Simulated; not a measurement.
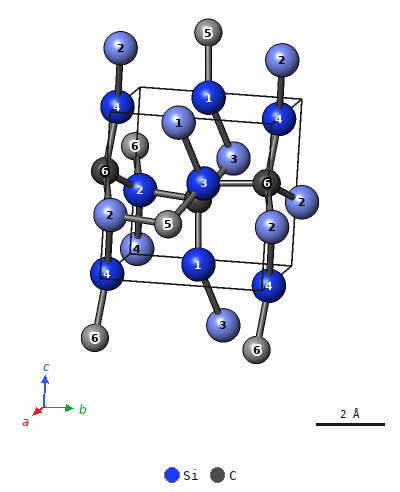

**Figure 1.** The input geometry (ball-and-stick view of the cell of the calculation, seen slightly off an axis; neighbours outside the cell are drawn fainter; atoms are numbered from 1 in the order of the input).

Run report: Si2C, single-point calculation

- system: Si2C (P2₁, 6 atoms in the cell)
- method: DFT PBE, scalar-relativistic, plane waves, PAW, spin-polarised

The structure was built on a prototype by a generator; it need not be a known phase. It belongs to a series of runs on one base structure; here: the structure that the rattled CaC2 type (I4/mmm, No. 139) fell into. Figures and captions count atoms from 1; the log counts them from 0 in places.

Input file
```yaml
crystal:
  lattice:
    - [3.0837870581, 0.0, 0.0]
    - [0.0, 4.996454946, 0.0]
    - [-1.0506780459, 0.0, 4.8396430375]
  atoms:
    - { symbol: Si, position: [0.3337185313, 0.4841168033, 0.0208165578] }
    - { symbol: Si, position: [0.175974992, 0.0710299874, 0.4133579415] }
    - { symbol: Si, position: [0.824025008, 0.5710299874, 0.5866420585] }
    - { symbol: Si, position: [0.6662814687, 0.9841168033, 0.9791834422] }
    - { symbol: C, position: [0.2614112401, 0.4448387024, 0.3978483647], spin: 1.0 }
    - { symbol: C, position: [0.7385887599, 0.9448387024, 0.6021516353], spin: 1.0 }
basis:
  ecutwfc: 420
kpoints:
  mp_grid: { grid: [6, 4, 4] }
hamiltonian:
  xc: pbe
scf:
  occupations: { method: gaussian, width: 0.1 }
  lower_state_search: "off"
output:
  forces: true
  stress: true
  eigenvalues: true
  populations: true
magnetization:
  spin_polarized: true
```

Hardware: 1 thread of Arm Neoverse V2, 128 GiB of memory available, shared host.

Command:
```bash
dft run input.yaml --threads 1 --pin off --max-ram 2560MiB --backend cpu --events-out ev --progress --plain --runs-dir out
```

Output
```
Engine: dft, aarch64-unknown-linux-gnu
Pseudopotentials: kind: paw
Pseudopotential: Si, paw, valence charge 4, recommended cutoff 420 eV (normal), Si.paw
Pseudopotential: C, paw, valence charge 4, recommended cutoff 420 eV (normal), C.paw
Functional definition: PBE
  parameter kappa = 0.804
  parameter beta = 0.06672455060314922
  exchange = pbe_x(kappa = kappa, mu = beta*pi^2/3)
  correlation = pbe_c(beta = beta)
Crystal: 6 atoms, lattice volume = 74.569 Å³
Basis set: ecut = 420 eV, 1461 PW (Γ), exchange–correlation on 48×72×72 points (8 copies of the dense FFT grid, shifted against one another)
Bands: 19, of which v1, the nominal top of the filled ones, is band 12 counted from 1 (11 counted from 0)
Symmetry: 2 space group operations
Space group: P21 (ITA 4), of the structure as read, at distance tolerance 4.2e-5 Å
Magnetic group: BNS 4.7 (UNI 14), of the structure as read, at distance tolerance 4.2e-5 Å
k-points: 42 of 96 (time reversal used)
Non-local potential: Si, projectors of the file, l = 0: 2, l = 1: 2, l = 2: 2
Non-local potential: C, projectors of the file, l = 0: 2, l = 1: 2, l = 2: 1
PAW form: soft (Blöchl's): semilocal exchange-correlation on the pseudo side does not see the compensation charge
PAW one-centre angular grid: Si, 110 points (default); XC on 64 Gauss nodes
PAW one-centre angular grid: C, 110 points (default); XC on 64 Gauss nodes
Initial density: superposition of atomic densities (chi_scale 0.1, normalization cell, long waves kept (reshape's long-wave potential 0.04 eV rms))
Starting moments: Σ|m| = 2 μB on 2 of 6 sites
Initial wavefunctions: pseudopotential atomic-orbital guess
Functional: x = pbe(κ = 0.804, μ = 0.2195149727645171), c = pbe(β = 0.06672455060314922)
SCF iter   1: F=—  HF=-3045.285439 eV  |F-HF|=—  |Δ(HF+E_count)|=         —  Δρ=7.28e-2 (↑3.72e-2 ↓7.28e-2)  dr2=1.04e1  dr2_m=4.54e-1  M=0.161 μB ∫|m|=0.438 μB  β_m=0.30  ethr=3.10e-3  ⟨swp⟩=6.2  Hψ=9082  notcnv=0
preconditioner: auto → none  [insulator: Δε(μ)=0.117 eV  Ē_g=10.755 eV  σ=0.100 eV  W_gap=0.59  n_scr=12 (ndim 8)  ℏωp=21.1 eV  f_vac=0.000  D(μ)=0.94/eV (n_scr^D=4)  ε∞_Penn≈4.8]
SCF iter   2: F=—  HF=-3042.953633 eV  |F-HF|=—  |Δ(HF+E_count)|=    2.33e0  Δρ=3.01e-2 (↑2.36e-2 ↓3.01e-2)  dr2=8.19e-1  dr2_m=2.61e-1  M=0.110 μB ∫|m|=0.347 μB  β_m=0.30  ethr=3.10e-3  ⟨swp⟩=3.0  Hψ=4090  notcnv=0  defer=167
preconditioner: auto → Kerker (q_TF=auto, 2.259 Å⁻¹)  [metal: Δε(μ)=0.021 eV  Ē_g=10.241 eV  σ=0.100 eV  W_gap=0.12  n_scr=12 (ndim 8)  ℏωp=21.1 eV  f_vac=0.000  D(μ)=1.09/eV (n_scr^D=4)]
spin=Collinear: Kerker preconditioning applied to the charge; magnetization (m = ρ↑ − ρ↓) channel mixes plain (no charge-response kernel on spin).
SCF iter   3: F=—  HF=-3042.986675 eV  |F-HF|=—  |Δ(HF+E_count)|=   3.30e-2  Δρ=2.03e-2 (↑2.03e-2 ↓1.89e-2)  dr2=4.05e-1  dr2_m=1.48e-1  M=0.087 μB ∫|m|=0.277 μB  β_m=0.30  ethr=3.10e-3  ⟨swp⟩=1.3  Hψ=2191  notcnv=0  defer=164
SCF iter   4: F=—  HF=-3042.988293 eV  |F-HF|=—  |Δ(HF+E_count)|=   1.62e-3  Δρ=1.11e-2 (↑1.11e-2 ↓1.10e-2)  dr2=1.54e-2  dr2_m=8.07e-2  M=0.073 μB ∫|m|=0.222 μB  β_m=0.30  ethr=1.69e-3  ⟨swp⟩=3.0  Hψ=2560  notcnv=0  defer=164
SCF iter   5: F=—  HF=-3043.018199 eV  |F-HF|=—  |Δ(HF+E_count)|=   2.99e-2  Δρ=8.70e-3 (↑8.05e-3 ↓8.70e-3)  dr2=7.32e-3  dr2_m=4.65e-2  M=0.056 μB ∫|m|=0.179 μB  β_m=0.30  ethr=6.40e-5  ⟨swp⟩=1.7  Hψ=2053  notcnv=0  defer=163
SCF iter   6: F=—  HF=-3043.034983 eV  |F-HF|=—  |Δ(HF+E_count)|=   1.68e-2  Δρ=6.32e-3 (↑6.32e-3 ↓6.25e-3)  dr2=1.52e-4  dr2_m=2.69e-2  M=0.044 μB ∫|m|=0.144 μB  β_m=0.30  ethr=3.05e-5  ⟨swp⟩=2.1  Hψ=2383  notcnv=0  defer=163
Mixer restart at iter 6: flushing history
spin-set hold released at iteration 6 (site moments contracting): the magnetisation degrees of freedom join the quasi-Newton model from the next iteration; the mixer history was flushed
SCF iter   7: F=—  HF=-3043.045521 eV  |F-HF|=—  |Δ(HF+E_count)|=   1.05e-2  Δρ=4.81e-3 (↑4.81e-3 ↓4.80e-3)  dr2=8.53e-5  dr2_m=1.57e-2  M=0.034 μB ∫|m|=0.116 μB  β_m=0.65  ethr=6.35e-7  ⟨swp⟩=2.3  Hψ=2741  notcnv=0  defer=162
SCF iter   8: F=—  HF=-3043.060512 eV  |F-HF|=—  |Δ(HF+E_count)|=   1.50e-2  Δρ=3.56e-4 (↑3.56e-4 ↓3.29e-4)  dr2=4.95e-6  dr2_m=7.96e-5  M=0.002 μB ∫|m|=0.016 μB  β_m=0.82  ethr=3.55e-7  ⟨swp⟩=3.0  Hψ=3559  notcnv=0  defer=163
SCF iter   9: F=—  HF=-3043.060657 eV  |F-HF|=—  |Δ(HF+E_count)|=   1.45e-4  Δρ=1.14e-4 (↑8.62e-5 ↓1.14e-4)  dr2=1.14e-6  dr2_m=6.74e-6  M=0.001 μB ∫|m|=0.005 μB  β_m=0.91  ethr=2.06e-8  ⟨swp⟩=3.8  Hψ=3686  notcnv=0  defer=161
SCF iter  10: F=—  HF=-3043.060673 eV  |F-HF|=—  |Δ(HF+E_count)|=   1.62e-5  Δρ=1.58e-5 (↑1.58e-5 ↓1.17e-5)  dr2=3.51e-7  dr2_m=6.87e-8  M=0.000 μB ∫|m|=0.001 μB  β_m=0.84  ethr=4.77e-9  ⟨swp⟩=3.5  Hψ=3501  notcnv=0  defer=161
iter 11 did not close the SCF: its close was put off for a magnetic moment that had not settled (scf_convergence_deferred on its scf_iter line)
SCF iter  11: F=-3043.060673 eV  HF=-3043.060673 eV  |F-HF|=3.11e-8  |Δ(HF+E_count)|=   1.02e-7  Δρ=5.20e-6 (↑4.77e-6 ↓5.20e-6)  dr2=7.19e-9  dr2_m=1.62e-8  M=0.000 μB ∫|m|=0.000 μB  β_m=0.92  ethr=4.17e-10  ⟨swp⟩=9.2  Hψ=8764  notcnv=0
iter 12 did not close the SCF: its close was put off for a magnetic moment that had not settled (scf_convergence_deferred on its scf_iter line)
SCF iter  12: F=-3043.060673 eV  HF=-3043.060673 eV  |F-HF|=7.33e-10  |Δ(HF+E_count)|=   5.52e-8  Δρ=7.18e-7 (↑6.89e-7 ↓7.18e-7)  dr2=1.20e-10  dr2_m=3.25e-10  M=0.000 μB ∫|m|=0.000 μB  β_m=0.96  ethr=2.99e-11  ⟨swp⟩=1.2  Hψ=5243  notcnv=0
SCF iter  13: F=-3043.060673 eV  HF=-3043.060673 eV  |F-HF|=5.28e-11  |Δ(HF+E_count)|=   1.32e-9  Δρ=1.63e-7 (↑1.52e-7 ↓1.63e-7)  dr2=1.23e-12  dr2_m=1.67e-11  M=0.000 μB ∫|m|=0.000 μB  ethr=1.00e-12  ⟨swp⟩=1.0  Hψ=4397  notcnv=0
WARN: the starting moments were not kept: the SCF closed with an absolute magnetisation of 1.2e-5 μB, where they sum to 2 μB in size (2 sites). That is at most 0.1 of that sum. Measured as dr2_m measures the in/out step, that magnetisation stands 1.1e-11 eV from none, at or under the dr2_threshold of 1.0e-7 eV: it is no larger than a step whose dr2_m would equal this threshold. The system may hold no moment; this SCF shows only that its start led to no more than that. To try another start: raise the starting moments (crystal.atoms[].spin, magnetization.per_species, magnetization.initial_magnetization, or on a non-collinear deck that types none of these the spinor_matrix: blocks that start its atoms; where the total moment is fixed, keep their sum and leave initial_magnetization as it is; typed ones take the place of any that the run laid by itself, positive ones on a crystal's lanthanoids without a Hubbard term where scf.initial_density.shell_occupations: [] is typed) or, if the notice of its spin-set hold's release reads "site moments contracting" or "site moments show no strong build", lengthen the hold (scf.mixing.spin_hold: { on: { confirm: 4 } }). Each may lead to a state that holds a moment. A second SCF, from the converged charge density, with the starting moments and any scf.initial_density.shell_occupations laid on it anew, would have followed, and was not run: the deck does not ask for one (magnetization.retry_lost_moments is false, the default). To let it run, set magnetization.retry_lost_moments: true and run the deck again, where that key's refused combinations let it; where memory then withholds it, that run's warning says so.
SCF 1 converged in 13 iterations: F = -3043.060673 eV  dr2 = 1.23e-12
  greatest PAW one-centre occupation: 0.654 electrons in one spin orbital (limit 2), on the C atom at site 5 (counted from 0), in its partial waves of l = 0
```

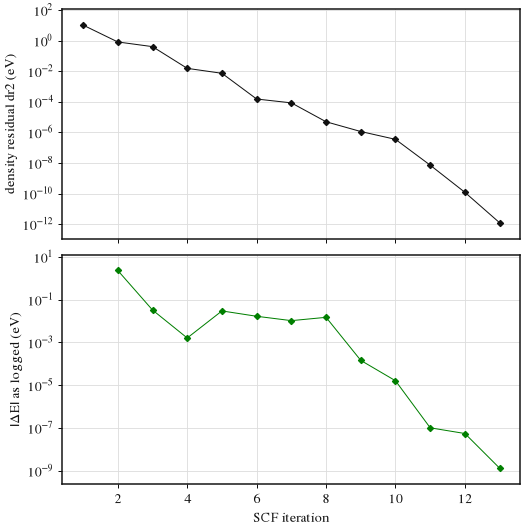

**Figure 2.** Convergence of the self-consistent field: density residual dr2 and size of the energy change against the SCF iteration. The residual falls at every step.

```
SCF converged after 13 iterations
Magnetization: 0.0000 μB (12.0000 up, 12.0000 down)
Absolute magnetization: 0.0000 μB (∫|ρ↑−ρ↓|, with the PAW one-centre terms)
Spin contamination: 0.0000 ħ² per cell (⟨S²⟩ above its minimum at these occupations)
Per-site moments (μB) at R_I (Å): [(7.479725834886063e-7, 0.7989466990641652), (2.6536779552360215e-7, 0.7796439185683539), (2.653677955027463e-7, 0.7796439185683541), (7.479725834581649e-7, 0.7989466990641648), (-3.466552585563091e-7, 0.7796439185683539), (-3.4665525855414797e-7, 0.7796439185683541)]
Free energy (F): -3043.060673 eV
Harris-Foulkes:  -3043.060673 eV  (|F-HF|=5.28e-11)
Internal energy: -3043.051858 eV  (E = F + TS)
E sigma→0 (E₀):  -3043.056266 eV
Entropy (-TS):   -0.008815 eV (-1.469 meV/atom)
Fermi energy:    10.121543 eV
--- Per-component energies (eV) ---
  E_band       = 81.264952
  E_kinetic    = 347.893624
  E_local      = -276.619698  (includes V_loc(G=0)·N_el)
  E_nonlocal   = 154.581598
  E_hartree    = 94.270786
  E_xc         = -320.597249
  E_vxc        = -311.240334  (∫ρ·V_xc dr)
  E_paw        = -2248.239600  (= ΣΔE_a)
  E_vpaw       = -21.891853  (= ΣTr[D̂ρ^β])
  E_aug_tail   = 0.000038  (compensation charges beyond the density's cutoff)
  E_ewald      = -794.341357
  E_smearing   = -0.008815  (= −TS)
  E_closure    = 0.000000  (closes the sum)
  Σ components = -3043.060673   (vs F -3043.060673, Δ=0.00e0)
--- Forces (eV/Å), atoms counted from 1 ---
  atom   1  Si     0.00452990    -0.00168262     0.00423546
  atom   2  Si     0.05329799     0.01624809     0.00207106
  atom   3  Si    -0.05329799     0.01624809    -0.00207106
  atom   4  Si    -0.00452990    -0.00168262    -0.00423546
  atom   5  C      0.05586234    -0.01456474    -0.04853720
  atom   6  C     -0.05586234    -0.01456474     0.04853720
  max |Σ_I F_I| component: 1.45e-6 eV/Å
--- Stress (GPa, compression-positive) ---
       -0.579857      -0.000000       0.332867
       -0.000000       0.811734       0.000000
        0.332867       0.000000      -0.230034
  P = ⅓ Tr σ = 0.0006 GPa (0.006 kbar)
--- Band table (eV; the first three rows and the last of 84) ---
  k-point 0 ↑: bands = ["-6.0308", "-2.6952", "0.2655", "0.5498", "2.3956", "4.1619", "4.8304", "6.2848", "6.9020", "6.9218", "7.9335", "11.4083", "11.7320", "13.1682", "13.5262", "14.5524", "15.2644", "16.4148", "16.7841"]
  k-point 1 ↑: bands = ["-5.8272", "-2.8670", "-0.9078", "1.1748", "2.5534", "4.0847", "5.2072", "6.2036", "6.9790", "7.9358", "8.5215", "10.6354", "12.0613", "12.7208", "13.9895", "14.1783", "15.1608", "15.4974", "16.1390"]
  k-point 2 ↑: bands = ["-5.5589", "-3.2470", "-1.2063", "1.4998", "1.7698", "4.1288", "6.2209", "7.0953", "7.3316", "7.8254", "9.0724", "9.8993", "11.7600", "11.9889", "13.6421", "14.0054", "15.7143", "15.7587", "16.3936"]
  k-point 41 ↓: bands = ["-2.5749", "-2.5749", "0.2466", "0.2466", "2.5219", "2.5219", "3.9968", "3.9968", "7.1592", "7.1592", "8.0738", "8.0738", "11.5061", "11.5061", "12.9197", "12.9197", "14.2653", "14.2653", "14.8131"]
--- Löwdin populations: 6 sites ---
  site symbol       q [e]    m [muB]
     0     Si      3.7612     0.0000
     1     Si      3.1769     0.0000
     2     Si      3.1769     0.0000
     3     Si      3.7612     0.0000
     4      C      4.9127    -0.0000
     5      C      4.9127    -0.0000
  spilling = 0.012432 (of n_electrons = 24.000000)
```

File populations.tsv
```
# site	symbol	l	j	q_up	q_dn
# orbitals = lowdin
# n_electrons = 24.000000
# spilling = 0.012432
0	Si	0_3S	-	0.650757	0.650756
0	Si	1_3P	-	1.229851	1.229848
1	Si	0_3S	-	0.502137	0.502136
1	Si	1_3P	-	1.086321	1.086319
2	Si	0_3S	-	0.502137	0.502136
2	Si	1_3P	-	1.086321	1.086319
3	Si	0_3S	-	0.650757	0.650756
3	Si	1_3P	-	1.229851	1.229848
4	C	0_2S	-	0.602412	0.602412
4	C	1_2P	-	1.853931	1.853931
5	C	0_2S	-	0.602412	0.602412
5	C	1_2P	-	1.853931	1.853931
```

Results in brief

| quantity | value |
| --- | --- |
| outcome | converged |
| space group (tolerance 0.01 Å) | P2₁ (4) |
| electrons treated | 24 |
| free energy | −3043.0607 eV |
| Fermi energy | 10.122 eV |
| gap on the k-point mesh | none (metallic) |
| net moment of the cell | 0.00 μB |
| integrated absolute moment | 0.00 μB |
| pressure | 0.00 GPa |
| largest force (length of the vector) | 0.075 eV/Å |
| wall time | 20 s |
| peak memory | 0.35 GiB |

Notes

Warnings of the run: some starting moments were not kept.
